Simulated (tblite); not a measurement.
# Run report: C₂H₅AlFN, molecular dynamics

- system: C₂H₅AlFN
- method: GFN2-xTB Langevin dynamics, gas phase (tblite 0.8.0)

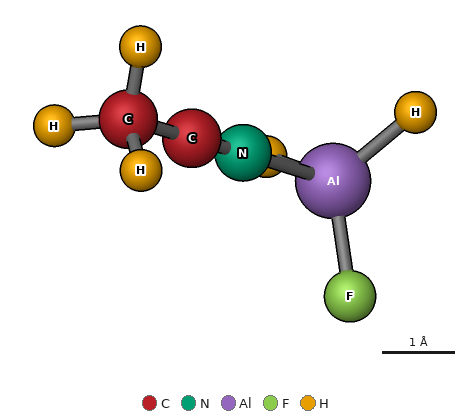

**Figure 1.** The starting structure (ball-and-stick view, seen at a tilt). Sticks mark near contacts.

Input:
```
{"job": {"kind": "md", "xc": "GFN2-xTB", "basis": "xTB", "temperature": 200, "steps": 2000, "every": 50}, "charge": 0, "multiplicity": 1}
C     -2.183634     0.073061    -0.154191
C     -0.764681     0.037338    -0.062530
N      0.377458     0.020066     0.008793
Al     2.380185    -0.046337     0.147434
F      2.500527    -1.526301     0.888781
H     -2.528614     1.099916    -0.031687
H     -2.615177    -0.551557     0.628011
H     -2.495964    -0.300428    -1.129521
H      2.608757     1.193892     1.038124
H      2.730027     0.005005    -1.355742
```

The first line tells a small driver script what to run in tblite; the rest is the geometry in Å.

Run as:
```bash
OMP_NUM_THREADS=1 python <driver script> task.json out
```

Log:
```
t/fs     T/K      E/eV
    0.0   169.5   -425.57577
   25.0   148.3   -425.51442
   50.0   189.0   -425.48276
   75.0   165.7   -425.45377
  100.0   154.4   -425.45194
  125.0   125.1   -425.45542
  150.0   136.2   -425.53757
  175.0    84.5   -425.45695
  200.0   166.1   -425.47040
  225.0   163.3   -425.37786
  250.0   224.0   -425.49396
  275.0   172.3   -425.45363
  300.0    93.9   -425.42934
  325.0   127.5   -425.45846
  350.0   108.1   -425.41988
  375.0   177.0   -425.45072
  400.0   150.3   -425.47084
  425.0   181.9   -425.45505
  450.0   172.0   -425.45554
  475.0   223.5   -425.40712
  500.0   236.3   -425.43233
  525.0   249.6   -425.32428
  550.0   372.2   -425.43831
  575.0   195.0   -425.36441
  600.0   262.9   -425.46331
  625.0   221.9   -425.41308
  650.0   219.5   -425.39894
  675.0   199.1   -425.37637
  700.0   196.1   -425.39634
  725.0   152.2   -425.41199
  750.0   151.2   -425.42711
  775.0   169.8   -425.38660
  800.0   154.2   -425.44135
  825.0   198.4   -425.43557
  850.0   210.6   -425.40916
  875.0   183.7   -425.37851
  900.0   197.3   -425.38603
  925.0   160.6   -425.33061
  950.0   288.6   -425.45754
  975.0   211.2   -425.24830
 1000.0   265.2   -425.35178
```

Trajectory as extended XYZ (Å, eV, eV/Å), 20 of the 41 frames kept, from step=0 to step=40:
```
10
Properties=species:S:1:pos:R:3:forces:R:3 step=0 time_fs=0.0 energy=-425.57577 temperature=169.5
C    -2.1836    0.0731   -0.1542   -0.0020  -0.0009  -0.0004
C    -0.7647    0.0373   -0.0625   -0.0013   0.0040   0.0016
N     0.3775    0.0201    0.0088   -0.0021   0.0049  -0.0038
Al    2.3802   -0.0463    0.1474   -0.0006  -0.0019  -0.0031
F     2.5005   -1.5263    0.8888   -0.0060   0.0025  -0.0011
H    -2.5286    1.0999   -0.0317   -0.0034  -0.0020   0.0029
H    -2.6152   -0.5516    0.6280    0.0033  -0.0003   0.0013
H    -2.4960   -0.3004   -1.1295    0.0044  -0.0027  -0.0008
H     2.6088    1.1939    1.0381    0.0027   0.0002   0.0045
H     2.7300    0.0050   -1.3557    0.0050  -0.0037  -0.0011
10
Properties=species:S:1:pos:R:3:forces:R:3 step=2 time_fs=50.0 energy=-425.48276 temperature=189.0
C    -2.2306   -0.0796   -0.2069    0.3691  -1.1705  -0.6598
C    -0.8190    0.0589   -0.0697   -0.3320   0.0127   0.0778
N     0.3087    0.1964    0.0616    0.3399  -0.0452   0.0420
Al    2.2951   -0.1262    0.1351    0.5343   0.3461  -0.4573
F     2.5025   -1.5623    0.9530   -0.2010   0.1612  -0.0297
H    -2.7321    0.7594    0.2370   -0.2863   0.3213  -0.0158
H    -2.5278   -1.0203    0.2886    0.0361   0.3787  -0.0011
H    -2.4488   -0.2280   -1.2872   -0.0498   0.4012   0.5947
H     2.7348    1.2116    0.8800   -0.1913  -0.4653  -0.1978
H     2.5666   -0.2659   -1.4569   -0.2192   0.0598   0.6470
10
Properties=species:S:1:pos:R:3:forces:R:3 step=4 time_fs=100.0 energy=-425.45194 temperature=154.4
C    -2.2967   -0.2309   -0.3262    1.2291   2.0951   0.0621
C    -0.9025    0.0900   -0.1021   -1.3820  -0.8288  -0.3757
N     0.2076    0.2954    0.0465    0.9474   0.2928   0.2885
Al    2.2002   -0.1099    0.0299    0.0374  -0.4692  -0.1023
F     2.3541   -1.4691    0.9866   -0.2251   0.0971  -0.1827
H    -2.8474    0.2959    0.4490   -0.3092  -0.3079   0.0797
H    -2.4511   -1.2592   -0.3930   -0.2046  -1.6217   0.3808
H    -2.5677    0.1751   -1.2907   -0.1399   0.3276  -0.3321
H     2.9072    1.0506    0.6887    0.0479   0.3887   0.0410
H     2.1823   -0.3203   -1.5214   -0.0010   0.0262   0.1407
10
Properties=species:S:1:pos:R:3:forces:R:3 step=6 time_fs=150.0 energy=-425.53757 temperature=136.2
C    -2.2113   -0.2490   -0.4405   -0.1413  -0.5878   0.0235
C    -0.8710    0.0571   -0.0811    1.7137   0.3990   0.1337
N     0.2265    0.3354    0.1755   -1.5762  -0.4421  -0.4029
Al    2.2042   -0.1030   -0.0658   -0.1795  -0.5936   0.1226
F     2.1970   -1.4440    0.9369   -0.0316   0.2017  -0.1832
H    -2.7824   -0.4417    0.4910    0.1687   0.0416  -0.6238
H    -2.2167   -1.1437   -1.1103    0.0005   0.5303   0.6222
H    -2.6407    0.5817   -1.0019   -0.0401   0.0247   0.1497
H     2.8812    1.1297    0.4815    0.1662   0.3240   0.0509
H     2.2603   -0.4587   -1.5860   -0.0804   0.1022   0.1073
10
Properties=species:S:1:pos:R:3:forces:R:3 step=8 time_fs=200.0 energy=-425.47040 temperature=166.1
C    -2.1468   -0.2893   -0.3823   -0.0226   0.7208  -0.0857
C    -0.8235    0.0787   -0.0046   -0.7218  -0.4464  -0.3710
N     0.2620    0.2407    0.3034    0.9154   0.4330   0.1013
Al    2.2610   -0.1410   -0.0836    0.3487   0.4012   0.3262
F     2.1973   -1.4661    0.9247    0.0769   0.1179  -0.0013
H    -2.6569   -0.6764    0.4770   -0.3715  -0.0651   0.6039
H    -2.0920   -1.0886   -1.0933    0.1488  -0.4137  -0.5738
H    -2.7166    0.5446   -0.8175    0.2786  -0.1618   0.1920
H     3.1483    1.1573    0.2417   -0.4596  -0.4934   0.0712
H     2.2622   -0.5077   -1.5655   -0.1929  -0.0926  -0.2627
10
Properties=species:S:1:pos:R:3:forces:R:3 step=11 time_fs=275.0 energy=-425.45363 temperature=172.3
C    -1.9519   -0.0287   -0.3793    0.6294  -0.0004  -0.7568
C    -0.6376    0.1307    0.1503    2.1919   0.3238   0.2696
N     0.4626    0.3250    0.4979   -2.7033  -0.4229  -0.6379
Al    2.2306   -0.3394   -0.0660    0.3490  -0.2714  -0.2035
F     2.5206   -1.5039    1.0665   -0.0207  -0.0706   0.2329
H    -2.5983   -0.4845    0.3219   -0.6977  -0.2432   0.9842
H    -1.9872   -0.6915   -1.2584    0.4934   0.1884   0.1415
H    -2.3115    0.9440   -0.6917   -0.1813   0.2434   0.0526
H     3.1429    0.8950   -0.0717   -0.0617   0.0820  -0.0394
H     1.7813   -1.0212   -1.4004    0.0009   0.1707  -0.0432
10
Properties=species:S:1:pos:R:3:forces:R:3 step=13 time_fs=325.0 energy=-425.45846 temperature=127.5
C    -1.9217   -0.1621   -0.3894    0.2717  -0.9629   0.6266
C    -0.6298    0.1995    0.0981   -1.5186  -0.5420  -0.4755
N     0.4245    0.3545    0.4885    1.6374   0.2308   0.4392
Al    2.2890   -0.4740   -0.0203   -0.5846   0.3477  -0.3936
F     2.5542   -1.5133    1.2037    0.0657  -0.4330   0.5474
H    -2.2818   -1.0264    0.2321    0.0875   0.9130  -0.3664
H    -1.7889   -0.5462   -1.3887    0.0735  -0.0875  -0.4641
H    -2.6050    0.6643   -0.4195   -0.3415   0.2761   0.2142
H     3.1202    0.7771   -0.1057    0.2640   0.3090  -0.0397
H     1.7384   -1.1355   -1.3100    0.0449  -0.0514  -0.0881
10
Properties=species:S:1:pos:R:3:forces:R:3 step=15 time_fs=375.0 energy=-425.45072 temperature=177.0
C    -1.9620   -0.2901   -0.3826   -0.7074   1.3527  -0.7107
C    -0.6622    0.0276    0.0534    3.2437   0.9631   0.7071
N     0.4282    0.3154    0.3819   -2.8989  -0.9153  -0.7871
Al    2.2388   -0.4948   -0.0015    0.2399   0.3589   0.2867
F     2.4282   -1.5491    1.2651   -0.1045  -0.0038  -0.0258
H    -2.1092   -1.3345   -0.2708   -0.2715  -0.9469   0.1341
H    -2.1175   -0.0110   -1.4595    0.3326  -0.2169   0.8282
H    -2.6974    0.2894    0.2050    0.2120  -0.3385  -0.1366
H     3.1032    0.7651   -0.0338    0.1244   0.1067   0.1064
H     1.9089   -1.0879   -1.3553   -0.1703  -0.3601  -0.4023
10
Properties=species:S:1:pos:R:3:forces:R:3 step=17 time_fs=425.0 energy=-425.45505 temperature=181.9
C    -1.9886   -0.3051   -0.3052   -0.5587  -1.1865  -0.4482
C    -0.6375   -0.0399   -0.0312   -1.3725  -0.4453  -0.1195
N     0.4007    0.2275    0.3291    2.2892   0.4241   0.3967
Al    2.3044   -0.5281    0.0345   -0.2890  -0.0561  -0.5273
F     2.2830   -1.5057    1.3784    0.0260   0.0351  -0.1048
H    -2.1506   -1.3651   -0.6509    0.3039   0.9326   0.3339
H    -2.3283    0.3617   -1.0781   -0.2505   0.2659  -0.3329
H    -2.5486   -0.1434    0.6066   -0.2584   0.0118   0.1829
H     3.3553    0.6138   -0.0327   -0.1909  -0.1495   0.0679
H     1.8309   -1.1932   -1.3766    0.3009   0.1678   0.5514
10
Properties=species:S:1:pos:R:3:forces:R:3 step=19 time_fs=475.0 energy=-425.40712 temperature=223.5
C    -1.9738   -0.2643   -0.2673   -1.2419   0.7090   0.0339
C    -0.6435   -0.0427    0.1167    1.7296   0.2917  -0.3110
N     0.4953    0.1409    0.1903   -1.0081  -0.1064   0.2647
Al    2.3583   -0.5939    0.0595    0.2411  -0.0070   1.4947
F     2.2611   -1.6679    1.3557   -0.0741   0.2595  -0.3996
H    -1.9333   -0.7006   -1.2467    0.0507  -0.5599  -0.5826
H    -2.5186    0.7080   -0.4465    0.3914  -0.8533   0.6979
H    -2.4908   -0.9578    0.4141    0.0660   0.5125  -0.1664
H     3.2823    0.6015    0.3648   -0.0521   0.0381  -0.1731
H     2.2645   -1.2400   -1.2726   -0.1026  -0.2842  -0.8585
10
Properties=species:S:1:pos:R:3:forces:R:3 step=21 time_fs=525.0 energy=-425.32428 temperature=249.6
C    -1.9693   -0.2423   -0.0899    0.4932   0.1866  -1.6564
C    -0.5475   -0.0429   -0.0979   -0.7188  -0.2341   0.2266
N     0.5582    0.0801    0.1741    0.2989   0.2184  -0.3308
Al    2.4409   -0.6077    0.1577    0.1660  -1.3237  -0.0855
F     2.0757   -1.8875    1.2525    0.1830   0.8954  -0.5837
H    -2.5375    0.0392   -1.0049    0.8156  -0.3903   0.1692
H    -2.3396    0.4262    0.6268   -0.6196   0.7236   1.4377
H    -2.1395   -1.2742    0.1527   -0.2222  -0.4285   0.1492
H     3.4714    0.4746    0.5207   -0.1798   0.0874   0.1592
H     2.5610   -1.1665   -1.3548   -0.2165   0.2652   0.5145
10
Properties=species:S:1:pos:R:3:forces:R:3 step=23 time_fs=575.0 energy=-425.36441 temperature=195.0
C    -1.9767   -0.2999   -0.0992   -1.0790  -0.1601  -0.2080
C    -0.6083   -0.1423    0.1395   -0.4180  -0.1567  -0.1021
N     0.5128    0.0247    0.0825    1.9030   0.2148   0.2249
Al    2.5168   -0.5364    0.3809   -0.2646  -0.0310   0.7642
F     1.9809   -1.9685    1.0849    0.1541   0.2857  -0.1637
H    -2.3269    0.6495   -0.4857   -0.2337   0.3787  -0.1465
H    -2.5945   -0.5086    0.8016    0.5589  -0.3594  -0.7186
H    -2.0292   -1.0170   -0.9511   -0.3885   0.0805   0.8787
H     3.0592    0.5776    1.3541   -0.2109  -0.2203  -0.1850
H     3.2166   -0.6661   -0.9585   -0.0212  -0.0322  -0.3438
10
Properties=species:S:1:pos:R:3:forces:R:3 step=25 time_fs=625.0 energy=-425.41308 temperature=221.9
C    -1.9726   -0.3497   -0.0169    1.0252   0.3716   1.2281
C    -0.5380   -0.2261   -0.0709    1.1647   0.6952   0.6898
N     0.5946   -0.0108    0.0817   -1.9547  -0.4085  -0.4509
Al    2.4880   -0.5296    0.5914   -0.2387  -0.5075   0.4792
F     1.9757   -2.0418    1.1650    0.2128   0.4593  -0.3066
H    -2.3803    0.4198    0.6491    0.2416   0.1524  -0.1583
H    -2.2103   -1.2790    0.4540   -0.0457  -0.8622   0.2685
H    -2.4679   -0.3062   -0.9374   -0.3998   0.1521  -1.4662
H     3.0069    0.3360    1.7685   -0.1164   0.0348  -0.1212
H     3.0755   -0.3228   -0.8040    0.1108  -0.0873  -0.1623
10
Properties=species:S:1:pos:R:3:forces:R:3 step=27 time_fs=675.0 energy=-425.37637 temperature=199.1
C    -1.9180   -0.3328    0.0185   -1.3997   0.9114  -0.4889
C    -0.5233   -0.1288   -0.0089   -1.4720  -0.8035   0.3155
N     0.6066   -0.1075   -0.0970    1.8822   0.1795  -0.2727
Al    2.4105   -0.4779    0.7795   -0.3254  -0.3078  -0.0353
F     2.0736   -2.0567    1.2231   -0.0786   0.2825   0.1034
H    -2.4243    0.0280    0.9239    0.4154   0.5173  -0.1984
H    -2.2369   -1.3612    0.0123    0.4671  -0.6562  -0.3505
H    -2.3403    0.1669   -0.8965    0.1746  -0.3157   0.8322
H     2.0703    0.7553    1.6426    0.1866   0.0196   0.2781
H     3.5977   -0.5066   -0.1630    0.1497   0.1729  -0.1834
10
Properties=species:S:1:pos:R:3:forces:R:3 step=29 time_fs=725.0 energy=-425.41199 temperature=152.2
C    -1.9660   -0.0275    0.0267   -1.1706  -1.0883   0.2170
C    -0.5679   -0.2033   -0.0610    1.5449   0.6449   0.3389
N     0.5869   -0.1322   -0.0873   -1.4079  -0.3518   0.0691
Al    2.3811   -0.3420    0.8651   -0.6524  -0.0704   0.2745
F     2.0705   -1.9099    1.3533    0.1816   0.1394  -0.0814
H    -2.2549    0.5223    0.9295    0.3387   0.3419  -0.3433
H    -2.5170   -0.9846    0.1547    0.5662   0.1269  -0.1715
H    -2.3571    0.3941   -0.8964    0.0624   0.3717   0.0748
H     2.2696    0.6525    2.0795    0.0706  -0.1273  -0.2629
H     3.1157    0.0062   -0.4108    0.4665   0.0130  -0.1152
10
Properties=species:S:1:pos:R:3:forces:R:3 step=32 time_fs=800.0 energy=-425.44135 temperature=154.2
C    -2.1188   -0.1305    0.0326   -1.0785  -0.1365   0.1359
C    -0.7139   -0.0878    0.0029   -0.5252  -0.3683   0.1672
N     0.4198   -0.0027   -0.0572    1.3749   0.0475   0.0026
Al    2.2732   -0.1733    0.8690    0.0481   1.2667   0.1753
F     2.0965   -1.6379    1.5066   -0.3197  -1.4492   0.3960
H    -2.4366    0.9129    0.0939   -0.2437  -0.0315   0.0229
H    -2.5454   -0.6912    0.8931    0.5462   0.3374  -0.4075
H    -2.5324   -0.5801   -0.8823    0.2389   0.1353   0.1751
H     2.1181    0.8791    2.0115   -0.1535   0.1094  -0.2240
H     3.4027   -0.0108   -0.1183    0.1123   0.0892  -0.4435
10
Properties=species:S:1:pos:R:3:forces:R:3 step=34 time_fs=850.0 energy=-425.40916 temperature=210.6
C    -2.2242   -0.1835   -0.0329    0.2723  -0.0261  -0.7048
C    -0.8024   -0.0888   -0.1105    1.0411   0.2525   0.0205
N     0.3507    0.0197   -0.1002   -1.9041  -0.0276  -0.4380
Al    2.0669   -0.0471    0.7543    1.2961  -0.8832  -0.3170
F     1.9084   -1.5212    1.4856   -0.2434  -0.2675   0.2128
H    -2.7538    0.4933   -0.7115    0.3411   0.0783   0.0793
H    -2.4850    0.0370    0.9780   -0.3240   0.1772   0.7566
H    -2.5486   -1.1868   -0.2791    0.0418  -0.3331  -0.0021
H     1.9551    1.0860    1.7487   -0.0430   0.5312   0.0568
H     3.1607   -0.2653   -0.4000   -0.4778   0.4982   0.3358
10
Properties=species:S:1:pos:R:3:forces:R:3 step=36 time_fs=900.0 energy=-425.38603 temperature=197.3
C    -2.3109   -0.1823   -0.0912   -0.6024  -1.6362  -0.2538
C    -0.9080   -0.0314   -0.1151   -1.3287   0.0988   0.0078
N     0.2031    0.1206   -0.2915    1.9423   0.2359   0.0670
Al    2.0174   -0.0501    0.7430   -0.0614   0.1437   0.9047
F     1.4871   -1.3702    1.5981   -0.1407  -0.2406  -0.1143
H    -2.7108    0.0229   -1.0851   -0.0225   0.4702   0.0361
H    -2.8088    0.3895    0.6879    0.1365  -0.0213  -0.0768
H    -2.5297   -1.2856    0.0215    0.2020   0.9307   0.3362
H     2.0735    1.1240    1.8257   -0.1078  -0.0868  -0.6065
H     3.1840   -0.2785   -0.2093   -0.0174   0.1056  -0.3005
10
Properties=species:S:1:pos:R:3:forces:R:3 step=38 time_fs=950.0 energy=-425.45754 temperature=288.6
C    -2.3584   -0.1636   -0.2194    0.7447   1.1901  -0.3826
C    -0.9584    0.1718   -0.2214   -0.2302  -0.6118   0.0686
N     0.1721    0.3800   -0.2068   -0.3472   0.0935  -0.0590
Al    1.8808   -0.0959    0.7466    0.7084   0.0618   0.1581
F     1.2685   -1.2946    1.7060   -0.3383  -0.1321   0.1555
H    -2.8236    0.2434   -1.1108   -0.0852   0.2301  -0.2167
H    -2.7959    0.3070    0.6469   -0.2394   0.0284   0.3573
H    -2.5359   -1.2100   -0.2335    0.1405  -0.9366   0.2267
H     2.3854    1.1826    1.4240   -0.3082   0.2639   0.1470
H     2.8990   -0.6318   -0.2473   -0.0452  -0.1874  -0.4550
10
Properties=species:S:1:pos:R:3:forces:R:3 step=40 time_fs=1000.0 energy=-425.35178 temperature=265.2
C    -2.3264   -0.1604   -0.0891    0.8951  -1.0429   0.1324
C    -0.9493    0.2701   -0.1477   -2.9320  -0.3682   0.1997
N     0.1234    0.6336   -0.1212    1.9999   0.4421  -0.0889
Al    1.7308   -0.2222    0.7212    0.9785  -0.5943  -0.2512
F     1.0896   -1.1314    1.9560   -0.3255  -0.0684  -0.1265
H    -2.8542    0.0142   -1.0420    0.1977  -0.0002   0.5803
H    -2.8400    0.2635    0.7961    0.2868  -0.1233  -0.6659
H    -2.1791   -1.2730    0.0754   -0.5773   0.9465  -0.1744
H     2.4770    0.9654    1.2894    0.0724   0.3980   0.0203
H     2.4794   -1.0978   -0.4359   -0.5957   0.4107   0.3743
```

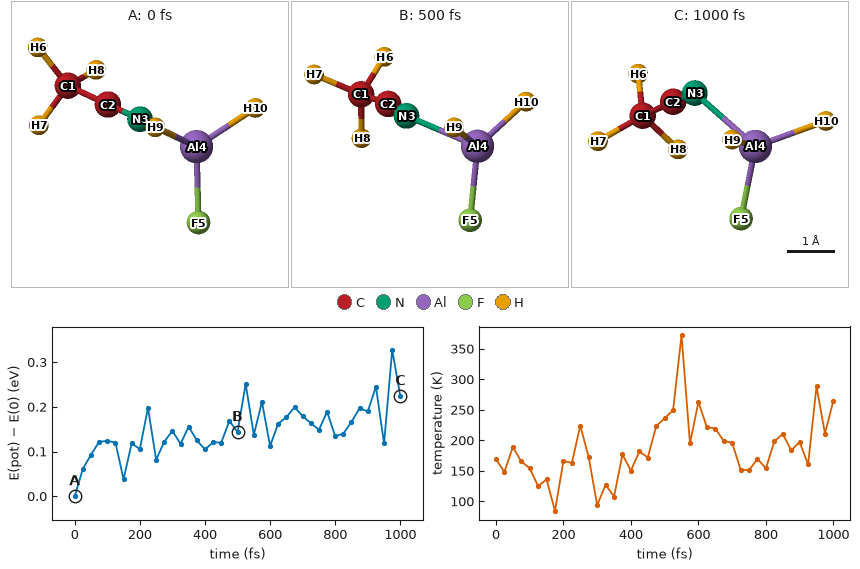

**Figure 2.** Frames of the molecular dynamics (ball-and-stick, seen at a tilt) above the curves, on which the letters mark them. The trajectory kept here has 41 frames over 1000 fs. The temperature starts at 170 K, ranges from 84 to 372 K and averages 214 K over the second half. The potential energy ends 0.224 eV above its first value. After an unweighted best fit of the last frame on the first, the root-mean-square displacement is 0.66 Å.

Results in brief:

| quantity | value |
| --- | --- |
| outcome | finished |
| mean temperature over the second half | 214 K |
| trajectory | 41 frames kept, 1000 fs |
| hardware | 1 CPU thread, shared host |
| wall time | 18 s |
| peak memory | 0.18 GiB |

Hardware used: one thread of Intel Xeon at 2.5 GHz. The machine was shared with other jobs.
